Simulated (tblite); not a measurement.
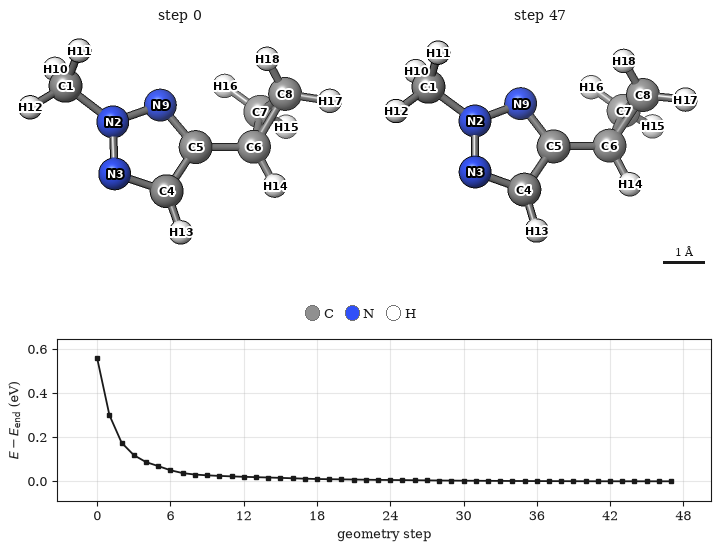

First and last geometry of a relaxation of C6H9N3, with the history of the run. The picture is a ball-and-stick view, seen at a tilt.

These are results of GFN2-xTB geometry optimisation, gas phase (tblite), not measurements. 

What do the curves and the structures tell?

Answer. It converged. The atom that moves furthest after the best rigid fit is H16 (0.24 Å). Largest moves by element: H 0.24 Å, C 0.15 Å, N 0.08 Å. Near-neighbour distances that change, for instance: C7–H16 1.133 → 1.079 Å, N3–C4 1.377 → 1.325 Å, C8–H17 1.121 → 1.079 Å, C1–N2 1.472 → 1.431 Å. Bond angles that change, for instance: C5–C6–C7 109.9° → 119.4°, C6–C8–H17 111.9° → 118.1°, H11–C1–H12 115.8° → 110.0°. After 47 geometry steps the energy has fallen by 0.558 eV. The run took 0.47 s on 1 thread of Arm Neoverse N1 (shared host).
